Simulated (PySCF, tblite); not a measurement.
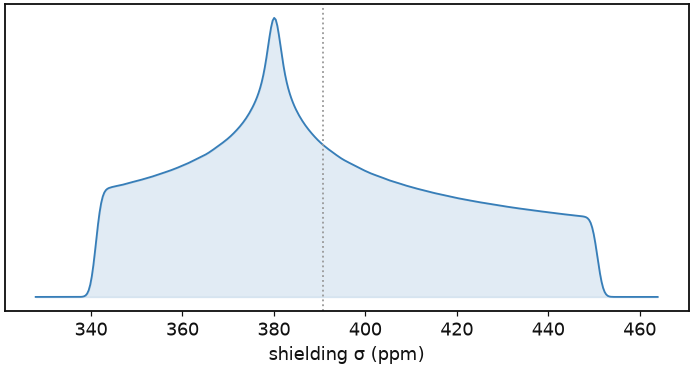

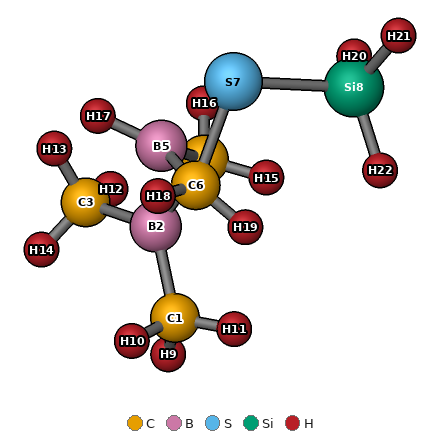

Static powder pattern (²⁹Si) from GIAO shielding tensors of C₄H₁₄B₂SSi, SMILES CB(C)CBCS[SiH3], PBE0/pcSseg-1, PySCF 2.14.0, at a GFN2-xTB geometry (a minimum by its frequencies); absolute shielding, one fixed geometry of the isolated molecule without any motion, no dipolar terms. The dotted line is the isotropic value; skew is 3(σiso − σ22)/span.

Question: The pattern belongs to Si8. Give the principal values, span and skew.

Answer: Si8: σ11, σ22, σ33 = 341, 380, 451 ppm, isotropic 391, span 110 ppm, skew 0.29.

Caveats: the tight-binding geometry is rougher than a DFT one and adds to the error; one conformer of a flexible molecule.

Time and hardware (inputs of 22 atoms): wall time 78 s, on one thread of Arm Neoverse N1. The hosts were shared, so the times are rough.
